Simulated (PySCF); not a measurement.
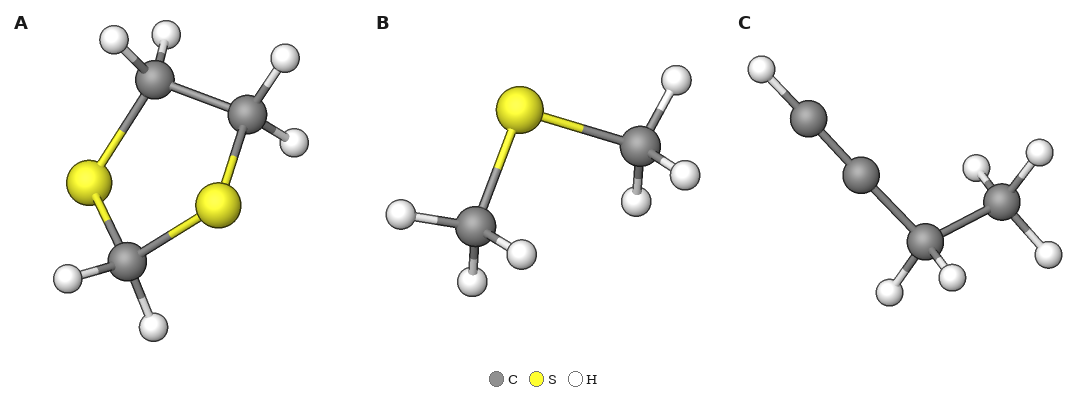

(Drawn from a calculation with PySCF.)

**Which panel belongs to which SMILES?**
(1) C#CCC
(2) CSC
(3) C1CSCS1

A is (3), B is (2), C is (1).

Timing: 3 timed runs behind this (inputs of 9 to 11 atoms) took 10 to 27 s of wall time each, on one thread of Arm Neoverse V1 or Arm Neoverse V2. The hosts were shared with other jobs.
